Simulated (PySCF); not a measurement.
# CH2S− (SMILES [CH2][S-]) at FCI/STO-6G

Aim: the energy change on altering one bond length of CH2S− at FCI/STO-6G, from 2 runs. Input form: a Python script.

Program for the calculation: PySCF 2.14.0.

11 further runs of the same task are left out: 2 that didn't finish, 9 set aside as unsound or not needed.

### Step 1. The molecule

CH2S−: 4 atoms, total charge -1, spin state doublet. SMILES: `[CH2][S-]`. The shape is that of a GFN2-xTB optimisation.

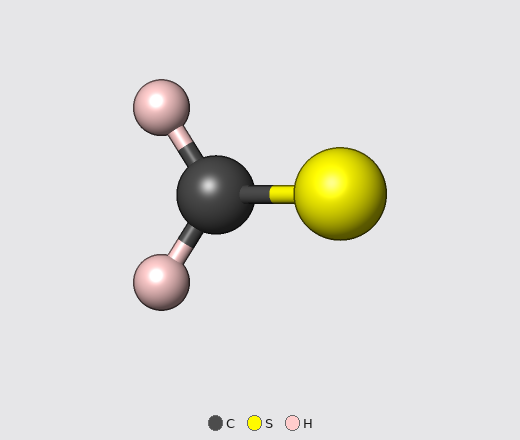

The structure, seen from a chosen angle (carbon dark grey, sulfur yellow, hydrogen pink).

### Step 2. A single-point energy at FCI/STO-6G

input.py

```python
from pyscf import gto, scf, mcscf

mol = gto.M(
    atom='C 0.120820 -0.185020 0.041880; S -0.351220 1.263980 0.798430; H -0.636130 -0.955650 -0.091780; H 0.866540 -0.123310 -0.748530',
    spin=1,
    charge=-1,
    basis='sto-6g',
    max_memory=1860,
    verbose=3,
)

hf = scf.ROHF(mol)
hf.conv_tol = 1e-10
hf.kernel()
if not hf.converged:
    hf = hf.newton().run(hf.mo_coeff, hf.mo_occ)

cas = mcscf.CASCI(hf, hf.mo_coeff.shape[-1] - 6, (mol.nelec[0] - 6, mol.nelec[1] - 6))  # full CI above the frozen core
cas.fix_spin_(ss=0.75)
cas.kernel()
energy = cas.e_tot
print('Final energy', energy)
```

Started as:

```bash
OMP_NUM_THREADS=1 python input.py
```

Standard output:

```text
converged SCF energy = -434.857403043047
CASCI E = -434.941369588719  E(CI) = -30.4905925476339  S^2 = 0.7500000
Final energy -434.94136958871854
```

Wall time 1.2 s (1 thread of Arm Neoverse V1, shared host); peak memory 0.12 GiB.

### Step 3. The distorted shape, same level

job.py

```python
from pyscf import gto, mcscf

system = gto.M(
    atom=[
    ('C', (-0.028323, -0.197362, 0.199961)),
    ('S', (-0.500363, 1.251638, 0.956511)),
    ('H', (-0.785273, -0.967992, 0.066301)),
    ('H', (0.866540, -0.123310, -0.748530)),
],
    charge=-1,
    spin=1,
    max_memory=1860,
    verbose=4,
    basis='sto-6g',
)

calc0 = system.ROHF()
calc0.conv_tol = 1e-10
calc0.kernel()
if not calc0.converged:
    calc0 = calc0.newton().run(calc0.mo_coeff, calc0.mo_occ)

cas = mcscf.CASCI(calc0, calc0.mo_coeff.shape[-1] - 6, (system.nelec[0] - 6, system.nelec[1] - 6))  # full CI above the frozen core
cas.fix_spin_(ss=0.75)
cas.kernel()
etot = cas.e_tot
print(f'total energy: {etot:.8f} hartree')
```

Started as:

```bash
OMP_NUM_THREADS=1 python job.py
```

Standard output:

```text
PySCF version 2.14.0

[INPUT] num. atoms = 4
[INPUT] num. electrons = 25
[INPUT] charge = -1
[INPUT] spin (= nelec alpha-beta = 2S) = 1
[INPUT] symmetry False subgroup None
[INPUT] Mole.unit = angstrom
[INPUT] Symbol           X                Y                Z      unit          X                Y                Z       unit  Magmom
[INPUT]  1 C     -0.028323000000  -0.197362000000   0.199961000000 AA   -0.053522713026  -0.372960127396   0.377871525594 Bohr   0.0
[INPUT]  2 S     -0.500363000000   1.251638000000   0.956511000000 AA   -0.945549032866   2.365253027098   1.807543825134 Bohr   0.0
[INPUT]  3 H     -0.785273000000  -0.967992000000   0.066301000000 AA   -1.483950903016  -1.829239770770   0.125290731785 Bohr   0.0
[INPUT]  4 H      0.866540000000  -0.123310000000  -0.748530000000 AA    1.637523275981  -0.233022128420  -1.414516696021 Bohr   0.0

nuclear repulsion = 42.2622582886505
number of shells = 10
number of NR pGTOs = 96
number of NR cGTOs = 16
basis = sto-6g
ecp = {}

******** <class 'pyscf.scf.rohf.ROHF'> ********
method = ROHF
initial guess = minao
damping factor = 0
level_shift factor = 0
DIIS = <class 'pyscf.scf.diis.CDIIS'>
diis_start_cycle = 1
diis_space = 8
diis_damp = 0
SCF conv_tol = 1e-10
SCF conv_tol_grad = None
SCF max_cycles = 50
direct_scf = True
direct_scf_tol = 1e-13
num. doubly occ = 12  num. singly occ = 1
Set gradient conv threshold to 1e-05
init E= -434.637652886048
  HOMO = 0.0146863145720412  LUMO = 0.334670379157545  gap/eV = 8.70721
cycle= 1 E= -434.78397241735  delta_E= -0.146  |g|= 0.28  |ddm|= 1.88
  HOMO = 0.353029062160191  LUMO = 0.761930420507529  gap/eV = 11.12677
cycle= 2 E= -434.82582507752  delta_E= -0.0419  |g|= 0.109  |ddm|= 0.525
  HOMO = 0.378204660393038  LUMO = 0.826397543398957  gap/eV = 12.19595
cycle= 3 E= -434.830612993926  delta_E= -0.00479  |g|= 0.0423  |ddm|= 0.168
  HOMO = 0.358745071712034  LUMO = 0.817295807646161  gap/eV = 12.47780
cycle= 4 E= -434.831353872494  delta_E= -0.000741  |g|= 0.0118  |ddm|= 0.0444
  HOMO = 0.358124664195186  LUMO = 0.815728410928118  gap/eV = 12.45203
cycle= 5 E= -434.831532305285  delta_E= -0.000178  |g|= 0.00685  |ddm|= 0.0329
  HOMO = 0.355742774223457  LUMO = 0.813627423486902  gap/eV = 12.45968
cycle= 6 E= -434.831622532088  delta_E= -9.02e-05  |g|= 0.00275  |ddm|= 0.0327
  HOMO = 0.354240582122137  LUMO = 0.812343242349162  gap/eV = 12.46561
cycle= 7 E= -434.831637398923  delta_E= -1.49e-05  |g|= 0.000189  |ddm|= 0.0184
  HOMO = 0.354108040703841  LUMO = 0.812286859413573  gap/eV = 12.46768
cycle= 8 E= -434.831637441903  delta_E= -4.3e-08  |g|= 2.67e-05  |ddm|= 0.000711
  HOMO = 0.354123196852177  LUMO = 0.812276186630704  gap/eV = 12.46698
cycle= 9 E= -434.83163744427  delta_E= -2.37e-09  |g|= 9.5e-06  |ddm|= 0.000255
  HOMO = 0.354115074606406  LUMO = 0.812277428607646  gap/eV = 12.46723
cycle= 10 E= -434.831637444436  delta_E= -1.66e-10  |g|= 2.31e-06  |ddm|= 4.92e-05
  HOMO = 0.35411623349151  LUMO = 0.812277684950789  gap/eV = 12.46721
cycle= 11 E= -434.831637444442  delta_E= -6.71e-12  |g|= 4.3e-07  |ddm|= 9.05e-06
  HOMO = 0.354115985594775  LUMO = 0.812277574654485  gap/eV = 12.46721
Extra cycle  E= -434.831637444442  delta_E=    0  |g|= 2.34e-07  |ddm|= 1.01e-06
converged SCF energy = -434.831637444442

******** <class 'pyscf.mcscf.casci.CASCI'> ********
CAS (7e+6e, 10o), ncore = 6, nvir = 0
natorb = False
canonicalization = True
sorting_mo_energy = False
******** <class 'pyscf.fci.addons.SpinPenaltyFCISolver'> ********
max. cycles = 200
conv_tol = 1e-08
davidson only = True
linear dependence = 1e-12
level shift = 0.001
max iter space = 12
nroots = 1
pspace_size = 400
spin = None
Density matrix diagonal elements [1.98614581 1.98580693 1.96528914 1.96531892 1.96977398 1.99187662
 1.02462011 0.04920264 0.03763876 0.02432708]
CASCI converged
CASCI E = -434.925733934151  E(CI) = -30.0354675769946  S^2 = 0.7500000
total energy: -434.92573393 hartree
```

It took 1.3 s on 1 thread of Arm Neoverse V1, shared host; peak memory 0.12 GiB.

### Step 4. Summary of results

Level: FCI/STO-6G, 6 core orbitals frozen.

| quantity | value |
| --- | --- |
| first shape: total energy | -434.94137 Eh |
| first shape: correlation energy (6 core orbitals frozen) | -84.0 mEh |
| distorted shape: total energy | -434.92573 Eh |
| distorted shape: correlation energy (6 core orbitals frozen) | -94.1 mEh |
| energy change with the C1–H4 bond stretched from 1.088 to 1.306 Å | 0.425 eV |

What this shows: With the C1–H4 bond stretched from 1.088 to 1.306 Å the energy rises by 0.43 eV (41.1 kJ/mol). The first shape isn't relaxed at this level, so the change isn't measured from a minimum. The minimal basis adds a large error of its own. The HOMO (first shape) lies at positive energy, 9.86 eV: the electron is unbound at this level or held by a compact basis; values depend on the basis. The HOMO (distorted shape) lies at positive energy, 9.64 eV: the electron is unbound at this level or held by a compact basis; values depend on the basis.
